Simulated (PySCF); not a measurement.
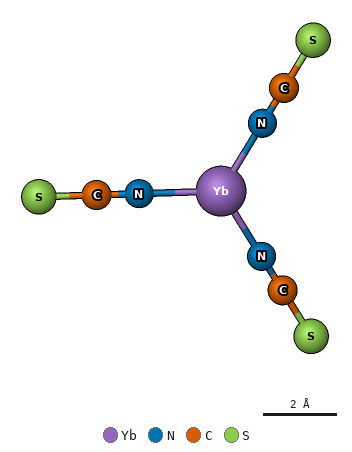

YbC$_{3}$N$_{3}$S$_{3}$, before the relaxation. The picture is a ball-and-stick view, seen at a tilt.

Level of theory: RKS PBE0, Yb lcecp-1-SVP with ECP59, N def2-SVP, C def2-SVP, S def2-SVP; non-relativistic Hamiltonian with scalar-relativistic core potentials; density fitting (PySCF 2.14.0).

Input
```
mol = gto.M(atom='''
Yb    -0.00000     0.00000    -0.00000
N      2.28548    -0.00001    -0.00000
C      3.47544    -0.00002    -0.00000
S      5.08550    -0.00003    -0.00000
N     -1.14273     1.97929     0.00000
C     -1.73770     3.00983     0.00000
S     -2.54272     4.40419     0.00000
N     -1.14275    -1.97928     0.00000
C     -1.73774    -3.00981     0.00000
S     -2.54278    -4.40416     0.00000''',
    basis={'Yb': 'lcecp-1-SVP', 'N': 'def2-SVP', 'C': 'def2-SVP', 'S': 'def2-SVP'},
    ecp={'Yb': 'lcecp-1-SVP'},
    charge=0, spin=0)
mf = dft.RKS(mol, xc='PBE0')
mf.grids.atom_grid = (50, 194)  # f atoms: at least (60, 302), unpruned
mf = mf.density_fit()  # Yb AutoAux, N def2-universal-JKFIT, C def2-universal-JKFIT, S def2-universal-JKFIT
mf.conv_tol = 1e-08; mf.max_cycle = 55
mf.kernel(dm0)
# quasi-Newton relaxation in Cartesian coordinates to a largest gradient under 0.00045 Eh/bohr, steps kept in the point group
```

Launched with:
```bash
OMP_NUM_THREADS=4 python run.py
```

Question: Where does the relaxation end?

Answer: The largest moves after the best rigid fit, 0.17 Å, are those of S4, S7 and S10. Largest moves by element: S 0.17 Å, N 0.15 Å, C 0.14 Å. Yb stays in place. Among the contacts that change: Yb1–N2 2.285 → 2.134 Å, C3–S4 1.610 → 1.576 Å, N2–C3 1.190 → 1.205 Å. Over 5 geometry steps the energy falls by 13.8 kcal/mol. Largest force component: 3.1 eV/Å at the start, 0.0038 eV/Å at the end.

History of the run:

```tsv
step	E − E(0), kcal/mol	largest force component, eV/Å
0	0.00	3.1073
1	-8.74	1.6522
2	-13.49	0.7719
3	-13.81	0.1434
4	-13.84	0.0462
5	-13.84	0.0038
```

Final geometry:

```xyz
10

Yb    0.0000    0.0000    0.0000
N     2.1337    0.0000    0.0000
C     3.3387    0.0000    0.0000
S     4.9146    0.0000    0.0000
N    -1.0668    1.8479    0.0000
C    -1.6693    2.8914    0.0000
S    -2.4573    4.2562    0.0000
N    -1.0669   -1.8478    0.0000
C    -1.6694   -2.8914    0.0000
S    -2.4574   -4.2562    0.0000
```

After the run, drawn alike:

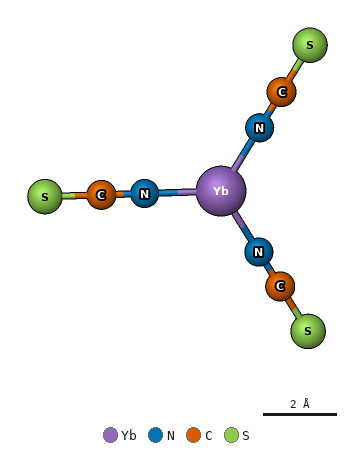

Cost: a run of the PySCF calculation behind this (10 atoms in its input) took 42 s on 4 threads of Arm Neoverse V2. The host was shared with other jobs.
